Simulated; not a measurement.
## Electronic structure of C$_{3}$H$_{4}$Cu (doublet) in real space

Input file:

```
crystal:
  periodic: [false, false, false]
  atoms:
    - {symbol: C, position_ang: [0.379785, 2.856351, -1.583624]}
    - {symbol: C, position_ang: [1.351139, 1.870848, -1.520058]}
    - {symbol: C, position_ang: [2.057464, 1.467134, -0.386203]}
    - {symbol: Cu, position_ang: [1.817681, 2.204504, 1.315949]}
    - {symbol: H, position_ang: [-0.123879, 3.107448, -2.519894]}
    - {symbol: H, position_ang: [0.093265, 3.411385, -0.683789]}
    - {symbol: H, position_ang: [1.586605, 1.355602, -2.465180]}
    - {symbol: H, position_ang: [2.800214, 0.666880, -0.499902]}
basis:
  gaussian: {orbitals: def2-TZVPD}
magnetization: {spin_polarized: true, initial_magnetization: 1}
hamiltonian: {xc: {name: PBE0}}
output: {forces: true, orbitals: {seedname: orbitals}}
```

Run with:

```sh
dft run input.yaml --threads 2 --pin off --max-ram 4350MiB --events-out events.jsonl --progress --plain --runs-dir runs
```

Geometry: B3LYP-D3(BJ)/def2-SVP.

Computed with isolated molecule in a Gaussian basis; Kohn-Sham density functional theory, functional PBE0.

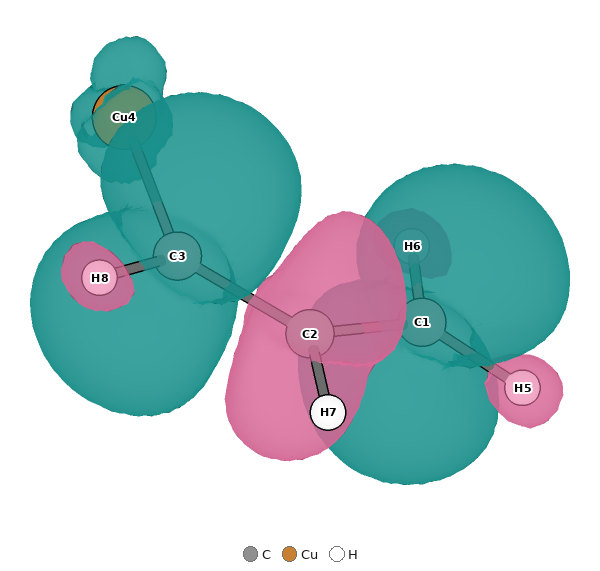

Figure 1. Isosurfaces of the spin density (α minus β) at +0.015 (teal) and −0.015 e/Å³ (pink), seen at an oblique angle.

Q: Describe the spin distribution.

A: The unpaired spin (1 electron) lies mostly on C3 (about 0.5) and C1 (about 0.4), in electrons by Hirshfeld's partition, with opposite, polarisation-induced spin on C2.

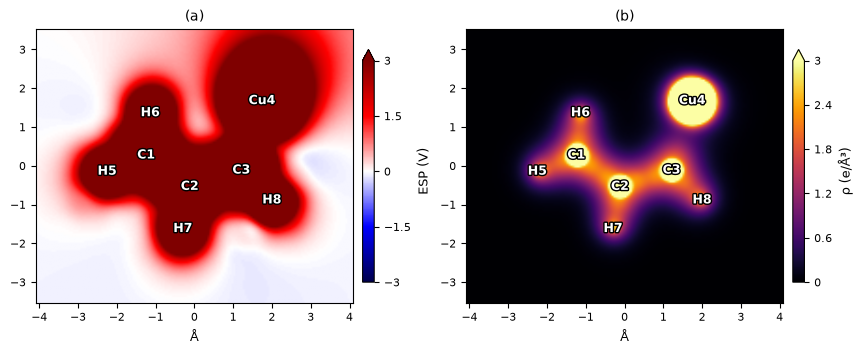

Figure 2. (a) electrostatic potential; (b) electron density on the molecular plane.

Q: What do the fields say about this system?

A:
- Atoms in the plane: C, Cu and H.
- C–C (1.39 Å): ρ at the midpoint is about 2.2 e/Å³.
- C–Cu (1.87 Å): the density is about 0.86 e/Å³ at the midpoint.
- C–H (1.09 Å): the density is about 2 e/Å³ at the midpoint.
- The potential has no marked negative region in this plane.

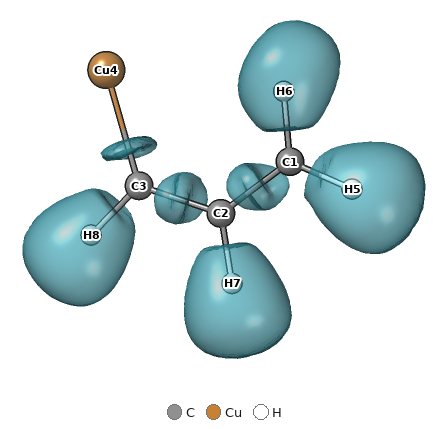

Figure 3. Isosurface of the electron localisation function at 0.8 (cyan), seen at a tilt. Only the valence region is drawn (cores and ρ < 0.01 e/Å³ removed).

Q: Describe the localisation domains.

A: The ELF exceeds this value in two regions between bonded C–C atoms (shared pairs), four regions around hydrogen nuclei and one lobe of the valence shell of C pointing towards Cu (polar bonds).


C–C (1.39 Å): the ELF peaks at about 0.95 between the atoms (a covalent bond). C–Cu (1.87 Å): the ELF peaks at about 0.90 in the valence shell of C, 0.6 Å from its nucleus, and is about 0.35 at the midpoint.

Timing: the run behind this (8 atoms in its input) took 9.3 s (wall time) on 2 threads of Arm Neoverse V1. The host was shared with other jobs. The program was a development build.
